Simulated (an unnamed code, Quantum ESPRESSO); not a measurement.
# honeycomb BeS, 1 layer in a field-effect set-up, part 3 of 8

Aim: where the induced charge goes and how the bands change when honeycomb BeS, 1 layer is doped by a gate.

Quantum ESPRESSO 7.5; plane-wave DFT, LDA, GBRV ultrasoft pseudopotentials; geometry by the unnamed code with PAW datasets.

So far. Step 3 (Ground state: neutral sheet, no gate): The run needed 15 iterations to bring the estimated error under 1e-07 Ry.

### 6. Bands along a path: neutral sheet, no gate

The density is frozen and the levels are solved along a path.

The input, g0.bands.in:

```
&control
  prefix = 'g0.bands'
  outdir = './out'
  pseudo_dir = './pseudo'
  calculation = 'bands'
  tefield = .true.
  dipfield = .true.
/
&system
  ibrav = 0
  nat = 2
  ntyp = 2
  ecutwfc = 40
  ecutrho = 200
  occupations = 'smearing'
  smearing = 'fd'
  degauss = 0.004
  edir = 3
  emaxpos = 0.251636
  eopreg = 0.01
  eamp = 0.0
  nbnd = 11
/
&electrons
  conv_thr = 1e-07
  mixing_beta = 0.4
  electron_maxstep = 120
  mixing_mode = 'local-TF'
/
ATOMIC_SPECIES
  S   32.0600  s_lda_v1.4.uspp.F.UPF
  Be  9.0122  be_lda_v1.4.uspp.F.UPF
CELL_PARAMETERS angstrom
  3.45753112575276 0.00000000000000 -0.00000000000000
  -1.72876556287638 2.99430978927730 0.00000000000000
  -0.00000000000000 0.00000000000000 22.00000000000000
ATOMIC_POSITIONS crystal
  S   0.666666666667 0.333333333333 0.500000003812
  Be  0.333333333333 0.666666666667 0.499999996188
K_POINTS crystal_b
4
  0.0000000000 0.0000000000 0.0000000000 14
  0.5000000000 0.0000000000 0.0000000000 14
  0.3333333333 0.3333333333 0.0000000000 14
  0.0000000000 0.0000000000 0.0000000000 1
```

On the command line:

```
$ cp -r out/g0.save out/g0.bands.save
$ cp out/g0.xml out/g0.bands.xml
$ OMP_NUM_THREADS=1 mpirun -n 2 pw.x -nk 2 -in g0.bands.in > g0.bands.out
```

The program printed:

```text
[banner, memory and clock lines left out]
Program PWSCF v.7.5 starts

          URL

     Presently no symmetry can be used with electric field

     Atomic positions and unit cell read from directory:
     ./out/g0.bands.save/

     G-vector sticks info

     bravais-lattice index     =            0
     lattice parameter (alat)  =       6.5338  a.u.
     unit-cell volume          =    1537.0292 (a.u.)^3
     number of atoms/cell      =            2
     number of atomic types    =            2
     number of electrons       =        10.00
     number of Kohn-Sham states=           11
     kinetic-energy cutoff     =      40.0000  Ry
     charge density cutoff     =     200.0000  Ry
     Exchange-correlation=  SLA  PZ   NOGX NOGC
                           (   1   1   0   0   0   0   0)

     celldm(1)=   6.533787  celldm(2)=   0.000000  celldm(3)=   0.000000
     celldm(4)=   0.000000  celldm(5)=   0.000000  celldm(6)=   0.000000

     crystal axes: (cart. coord. in units of alat)
               a(1) = (   1.000000   0.000000  -0.000000 )
               a(2) = (  -0.500000   0.866025   0.000000 )
               a(3) = (  -0.000000   0.000000   6.362922 )

     reciprocal axes: (cart. coord. in units 2 pi/alat)
               b(1) = (  1.000000  0.577350  0.000000 )
               b(2) = ( -0.000000  1.154701 -0.000000 )
               b(3) = (  0.000000  0.000000  0.157161 )

     PseudoPot. # 1 for S  read from file:
     ./pseudo/s_lda_v1.4.uspp.F.UPF
     Pseudo is Ultrasoft + core correction, Zval =  6.0
     Generated by new atomic code, or converted to UPF format
     Using radial grid of  907 points,  6 beta functions with:
                l(1) =   0
                l(2) =   0
                l(3) =   1
                l(4) =   1
                l(5) =   2
                l(6) =   2
     Q(r) pseudized with  8 coefficients,  rinner =    1.300   1.300   1.300
                                                       1.300   1.300

     PseudoPot. # 2 for Be read from file:
     ./pseudo/be_lda_v1.4.uspp.F.UPF
     Pseudo is Ultrasoft, Zval =  4.0
     Generated by new atomic code, or converted to UPF format
     Using radial grid of  769 points,  6 beta functions with:
                l(1) =   0
                l(2) =   0
                l(3) =   0
                l(4) =   1
                l(5) =   1
                l(6) =   2
     Q(r) pseudized with 10 coefficients,  rinner =    1.000   1.000   1.000
                                                       1.000   1.000

     atomic species   valence    mass     pseudopotential
     S                 6.00    32.06000     S ( 1.00)
     Be                4.00     9.01220     Be( 1.00)

     No symmetry found

   Cartesian axes

     site n.     atom                  positions (alat units)
         1        S      tau(   1) = (   0.5000000   0.2886751   3.1814609  )
         2        Be     tau(   2) = (  -0.0000000   0.5773503   3.1814609  )

     number of k points=    43  Fermi-Dirac smearing, width (Ry)=  0.0040
                       cart. coord. in units 2pi/alat
        k(    1) = (   0.0000000   0.0000000   0.0000000), wk =   0.0465116
        k(    2) = (   0.0357143   0.0206197   0.0000000), wk =   0.0465116
        k(    3) = (   0.0714286   0.0412393   0.0000000), wk =   0.0465116
        k(    4) = (   0.1071429   0.0618590   0.0000000), wk =   0.0465116
        k(    5) = (   0.1428571   0.0824786   0.0000000), wk =   0.0465116
        k(    6) = (   0.1785714   0.1030983   0.0000000), wk =   0.0465116
        k(    7) = (   0.2142857   0.1237179   0.0000000), wk =   0.0465116
        k(    8) = (   0.2500000   0.1443376   0.0000000), wk =   0.0465116
        k(    9) = (   0.2857143   0.1649572   0.0000000), wk =   0.0465116
        k(   10) = (   0.3214286   0.1855769   0.0000000), wk =   0.0465116
        k(   11) = (   0.3571429   0.2061965   0.0000000), wk =   0.0465116
        k(   12) = (   0.3928571   0.2268162   0.0000000), wk =   0.0465116
        k(   13) = (   0.4285714   0.2474358   0.0000000), wk =   0.0465116
        k(   14) = (   0.4642857   0.2680555   0.0000000), wk =   0.0465116
        k(   15) = (   0.5000000   0.2886751   0.0000000), wk =   0.0465116
        k(   16) = (   0.4880952   0.3092948   0.0000000), wk =   0.0465116
        k(   17) = (   0.4761905   0.3299144   0.0000000), wk =   0.0465116
        k(   18) = (   0.4642857   0.3505341   0.0000000), wk =   0.0465116
        k(   19) = (   0.4523810   0.3711537   0.0000000), wk =   0.0465116
        k(   20) = (   0.4404762   0.3917734   0.0000000), wk =   0.0465116
        k(   21) = (   0.4285714   0.4123930   0.0000000), wk =   0.0465116
        k(   22) = (   0.4166667   0.4330127   0.0000000), wk =   0.0465116
        k(   23) = (   0.4047619   0.4536324   0.0000000), wk =   0.0465116
        k(   24) = (   0.3928571   0.4742520   0.0000000), wk =   0.0465116
        k(   25) = (   0.3809524   0.4948717   0.0000000), wk =   0.0465116
        k(   26) = (   0.3690476   0.5154913   0.0000000), wk =   0.0465116
        k(   27) = (   0.3571429   0.5361110   0.0000000), wk =   0.0465116
        k(   28) = (   0.3452381   0.5567306   0.0000000), wk =   0.0465116
        k(   29) = (   0.3333333   0.5773503   0.0000000), wk =   0.0465116
        k(   30) = (   0.3095238   0.5361110   0.0000000), wk =   0.0465116
        k(   31) = (   0.2857143   0.4948717   0.0000000), wk =   0.0465116
        k(   32) = (   0.2619048   0.4536324   0.0000000), wk =   0.0465116
        k(   33) = (   0.2380952   0.4123930   0.0000000), wk =   0.0465116
        k(   34) = (   0.2142857   0.3711537   0.0000000), wk =   0.0465116
        k(   35) = (   0.1904762   0.3299144   0.0000000), wk =   0.0465116
        k(   36) = (   0.1666667   0.2886751   0.0000000), wk =   0.0465116
        k(   37) = (   0.1428571   0.2474358   0.0000000), wk =   0.0465116
        k(   38) = (   0.1190476   0.2061965   0.0000000), wk =   0.0465116
        k(   39) = (   0.0952381   0.1649572   0.0000000), wk =   0.0465116
        k(   40) = (   0.0714286   0.1237179   0.0000000), wk =   0.0465116
        k(   41) = (   0.0476190   0.0824786   0.0000000), wk =   0.0465116
        k(   42) = (   0.0238095   0.0412393   0.0000000), wk =   0.0465116
        k(   43) = (   0.0000000   0.0000000   0.0000000), wk =   0.0465116

     Dense  grid:    73477 G-vectors     FFT dimensions: (  30,  30, 192)

     Smooth grid:    52541 G-vectors     FFT dimensions: (  27,  27, 180)

     The potential is recalculated from file :
     ./out/g0.bands.save/charge-density

     negative rho (up, down):  1.042E-04 0.000E+00

     Adding external electric field

     Computed dipole along edir(3) :
        Dipole                0.0001 Ry au,          0.0001 Debye
        Dipole field          0.0000 Ry au,

        Potential amp.       -0.0000 Ry
        Total length         41.1582 bohr

     Starting wfcs are    9 randomized atomic wfcs +    2 random wfcs

     Band Structure Calculation
     Davidson diagonalization with overlap
     c_bands:  1 eigenvalues not converged
     c_bands:  1 eigenvalues not converged
     c_bands:  1 eigenvalues not converged
     c_bands:  1 eigenvalues not converged
     c_bands:  1 eigenvalues not converged
     c_bands:  1 eigenvalues not converged

     ethr =  1.00E-09,  avg # of iterations = 87.7

     End of band structure calculation

          k = 0.0000 0.0000 0.0000 (  6647 PWs)   bands (ev):

  -102.2201 -17.3041  -7.2970  -5.7582  -5.7582  -0.2836   1.1275   1.2519
     1.2519   1.2831   1.7320

          k = 0.0357 0.0206 0.0000 (  6651 PWs)   bands (ev):

  -102.2201 -17.2940  -7.2817  -5.8281  -5.7830  -0.2496   1.1448   1.2009
     1.3125   1.3301   1.8038

          k = 0.0714 0.0412 0.0000 (  6657 PWs)   bands (ev):

  -102.2201 -17.2637  -7.2357  -6.0272  -5.8546  -0.1564   1.1327   1.1955
     1.4095   1.4912   1.9919

          k = 0.1071 0.0619 0.0000 (  6637 PWs)   bands (ev):

  -102.2201 -17.2139  -7.1598  -6.3282  -5.9646  -0.0259   1.0737   1.2747
     1.5251   1.7795   2.2096

          k = 0.1429 0.0825 0.0000 (  6601 PWs)   bands (ev):

  -102.2200 -17.1461  -7.0551  -6.6989  -6.1022   0.1147   1.0415   1.3684
     1.6807   2.1655   2.2795

          k = 0.1786 0.1031 0.0000 (  6613 PWs)   bands (ev):

  -102.2200 -17.0618  -7.1100  -6.9232  -6.2558   0.2328   1.0632   1.4363
     1.8773   2.3129   2.6369

          k = 0.2143 0.1237 0.0000 (  6605 PWs)   bands (ev):

  -102.2200 -16.9638  -7.5372  -6.7666  -6.4151   0.2974   1.1704   1.3810
     2.1153   2.3342   3.1334

          k = 0.2500 0.1443 0.0000 (  6577 PWs)   bands (ev):

  -102.2200 -16.8554  -7.9610  -6.5887  -6.5713   0.3051   1.1312   1.3695
     2.3949   2.4621   3.3665

          k = 0.2857 0.1650 0.0000 (  6559 PWs)   bands (ev):

  -102.2199 -16.7408  -8.3655  -6.7175  -6.3945   0.2784   0.7611   1.6414
     2.7024   2.7165   3.6292

          k = 0.3214 0.1856 0.0000 (  6554 PWs)   bands (ev):

  -102.2199 -16.6255  -8.7370  -6.8485  -6.1911   0.2382   0.3561   1.9682
     3.0157   3.0800   3.9497

          k = 0.3571 0.2062 0.0000 (  6546 PWs)   bands (ev):

  -102.2199 -16.5159  -9.0630  -6.9602  -5.9883  -0.0359   0.1966   2.3396
     3.3814   3.4855   4.3149

          k = 0.3929 0.2268 0.0000 (  6534 PWs)   bands (ev):

  -102.2199 -16.4191  -9.3318  -7.0498  -5.7997  -0.3832   0.1599   2.7492
     3.7883   3.9329   4.7144

          k = 0.4286 0.2474 0.0000 (  6520 PWs)   bands (ev):

  -102.2198 -16.3428  -9.5330  -7.1151  -5.6428  -0.6586   0.1319   3.1906
     4.2238   4.4214   5.1289

          k = 0.4643 0.2681 0.0000 (  6530 PWs)   bands (ev):

  -102.2198 -16.2938  -9.6578  -7.1548  -5.5372  -0.8372   0.1144   3.6497
     4.6568   4.7116   4.9616

          k = 0.5000 0.2887 0.0000 (  6554 PWs)   bands (ev):

  -102.2199 -16.2768  -9.7000  -7.1681  -5.4997  -0.8992   0.1084   3.9882
     4.3763   4.9167   5.4795

          k = 0.4881 0.3093 0.0000 (  6538 PWs)   bands (ev):

  -102.2199 -16.2751  -9.6963  -7.1874  -5.4967  -0.8968   0.1418   3.9935
     4.3801   4.8926   5.4823

          k = 0.4762 0.3299 0.0000 (  6538 PWs)   bands (ev):

  -102.2199 -16.2702  -9.6850  -7.2437  -5.4878  -0.8896   0.2405   4.0090
     4.3913   4.8125   5.4909

          k = 0.4643 0.3505 0.0000 (  6526 PWs)   bands (ev):

  -102.2198 -16.2621  -9.6663  -7.3336  -5.4732  -0.8782   0.4011   4.0346
     4.4095   4.6639   5.5066

          k = 0.4524 0.3712 0.0000 (  6530 PWs)   bands (ev):

  -102.2198 -16.2511  -9.6401  -7.4518  -5.4532  -0.8630   0.6182   4.0696
     4.4336   4.4516   5.5339

          k = 0.4405 0.3918 0.0000 (  6532 PWs)   bands (ev):

  -102.2198 -16.2376  -9.6065  -7.5921  -5.4286  -0.8453   0.8856   4.1131
     4.1997   4.4625   5.5776

          k = 0.4286 0.4124 0.0000 (  6536 PWs)   bands (ev):

  -102.2198 -16.2222  -9.5656  -7.7481  -5.3999  -0.8261   1.1966   3.9342
     4.1635   4.4943   5.6395

          k = 0.4167 0.4330 0.0000 (  6516 PWs)   bands (ev):

  -102.2198 -16.2053  -9.5176  -7.9137  -5.3682  -0.8069   1.5448   3.6739
     4.2185   4.5268   5.7189

          k = 0.4048 0.4536 0.0000 (  6528 PWs)   bands (ev):

  -102.2198 -16.1878  -9.4625  -8.0831  -5.3347  -0.7894   1.9236   3.4314
     4.2744   4.5576   5.8148

          k = 0.3929 0.4743 0.0000 (  6524 PWs)   bands (ev):

  -102.2198 -16.1704  -9.4007  -8.2513  -5.3008  -0.7752   2.3265   3.2155
     4.3249   4.5845   5.9261

          k = 0.3810 0.4949 0.0000 (  6536 PWs)   bands (ev):

  -102.2198 -16.1539  -9.3327  -8.4134  -5.2682  -0.7655   2.7461   3.0328
     4.3612   4.6064   6.0516

          k = 0.3690 0.5155 0.0000 (  6552 PWs)   bands (ev):

  -102.2199 -16.1394  -9.2594  -8.5648  -5.2388  -0.7609   2.8879   3.1723
     4.3728   4.6212   6.0750

          k = 0.3571 0.5361 0.0000 (  6546 PWs)   bands (ev):

  -102.2199 -16.1278  -9.1833  -8.6998  -5.2150  -0.7608   2.7840   3.5873
     4.3541   4.6218   5.8854

          k = 0.3452 0.5567 0.0000 (  6556 PWs)   bands (ev):

  -102.2199 -16.1202  -9.1125  -8.8075  -5.1990  -0.7633   2.7222   3.9467
     4.3148   4.5968   5.7096

          k = 0.3333 0.5774 0.0000 (  6540 PWs)   bands (ev):

  -102.2199 -16.1174  -9.0773  -8.8555  -5.1931  -0.7651   2.7020   4.1034
     4.3067   4.5677   5.6315

          k = 0.3095 0.5361 0.0000 (  6552 PWs)   bands (ev):

  -102.2199 -16.1300  -9.1580  -8.7206  -5.2204  -0.7484   2.7765   3.8898
     4.0372   4.5280   5.9699

          k = 0.2857 0.4949 0.0000 (  6559 PWs)   bands (ev):

  -102.2199 -16.1706  -9.2162  -8.4940  -5.3087  -0.6743   2.9774   3.4909
     3.5965   4.2571   5.4227

          k = 0.2619 0.4536 0.0000 (  6567 PWs)   bands (ev):

  -102.2199 -16.2409  -9.1868  -8.2378  -5.4583  -0.5180   2.9878   3.1734
     3.2595   3.9415   4.7919

          k = 0.2381 0.4124 0.0000 (  6565 PWs)   bands (ev):

  -102.2199 -16.3384  -9.0644  -7.9615  -5.6575  -0.2736   2.4870   2.7507
     3.5187   3.6327   4.2057

          k = 0.2143 0.3712 0.0000 (  6547 PWs)   bands (ev):

  -102.2199 -16.4574  -8.8537  -7.6707  -5.8885   0.0493   2.0158   2.3507
     3.3294   3.4381   3.6822

          k = 0.1905 0.3299 0.0000 (  6577 PWs)   bands (ev):

  -102.2200 -16.5899  -8.5640  -7.3715  -6.1327   0.4303   1.5826   1.9925
     3.0135   3.0816   3.2371

          k = 0.1667 0.2887 0.0000 (  6583 PWs)   bands (ev):

  -102.2200 -16.7275  -8.2079  -7.0710  -6.3741   0.8371   1.1915   1.6880
     2.6674   2.7290   2.8867

          k = 0.1429 0.2474 0.0000 (  6571 PWs)   bands (ev):

  -102.2200 -16.8620  -7.8004  -6.7779  -6.6008   0.8439   1.2089   1.4445
     2.3254   2.4593   2.5955

          k = 0.1190 0.2062 0.0000 (  6599 PWs)   bands (ev):

  -102.2200 -16.9866  -7.3594  -6.8037  -6.5020   0.5402   1.2668   1.4261
     2.0234   2.3272   2.3348

          k = 0.0952 0.1650 0.0000 (  6603 PWs)   bands (ev):

  -102.2200 -17.0956  -6.9765  -6.9079  -6.2545   0.2794   1.1570   1.4204
     1.7721   2.0674   2.3099

          k = 0.0714 0.1237 0.0000 (  6625 PWs)   bands (ev):

  -102.2201 -17.1846  -7.1147  -6.4765  -6.0468   0.0599   1.1141   1.3180
     1.5744   1.8065   2.2443

          k = 0.0476 0.0825 0.0000 (  6633 PWs)   bands (ev):

  -102.2201 -17.2503  -7.2154  -6.1068  -5.8896  -0.1165   1.1315   1.2174
     1.4298   1.5461   2.0796

          k = 0.0238 0.0412 0.0000 (  6655 PWs)   bands (ev):

  -102.2201 -17.2906  -7.2765  -5.8507  -5.7915  -0.2386   1.1506   1.1922
     1.3249   1.3458   1.8268

          k = 0.0000 0.0000 0.0000 (  6647 PWs)   bands (ev):

  -102.2201 -17.3041  -7.2970  -5.7582  -5.7582  -0.2836   1.1275   1.2519
     1.2519   1.2831   1.7320

     XML data file, pseudopotentials, collected wavefunctions

```

Read from the output:

```
conduction bottom, on the run's zero : -0.8992 eV
```

Band numbers count within the set of bands kept for display. The electronic bands at the labelled points (eV, zero at the highest filled level of the SCF mesh; v1 is the highest filled band, c1 the lowest empty one):

| point | v3 | v2 | v1 | c1 | c2 | c3 | c4 |
| --- | --- | --- | --- | --- | --- | --- | --- |
| Γ | -2.10 | -0.56 | -0.56 | 4.91 | 6.32 | 6.45 | 6.45 |
| M | -4.51 | -1.97 | -0.31 | 4.29 | 5.30 | 9.18 | 9.57 |
| K | -3.88 | -3.66 | 0.00 | 4.43 | 7.90 | 9.30 | 9.50 |
| Γ | -2.10 | -0.56 | -0.56 | 4.91 | 6.32 | 6.45 | 6.45 |

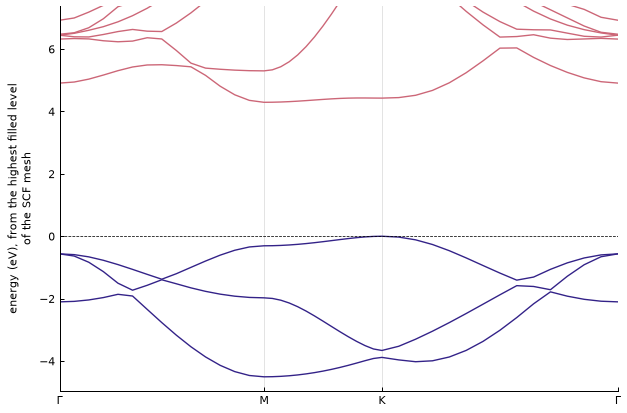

Electronic bands along the path; lines of filled and empty bands in two colours.

Along this path the valence top lies at K and the conduction bottom at M.

(Continued in part 4 of 8.)

[Logs are printed without paths, hosts, clocks, repeated set-up lines and the standing remarks that a program may print on its own settings, such as how far it seeks lower states.]

[Hosts, paths, dates, database ids (printed as entryN), source tags and the programs' standing remarks are cut or masked in the printed files.]

[Maps of the electrostatic potential energy from the unnamed code leave out the sawtooth potential of an applied field or a dipole correction, so their vacuum need not be flat; planar profiles and work functions include it.]
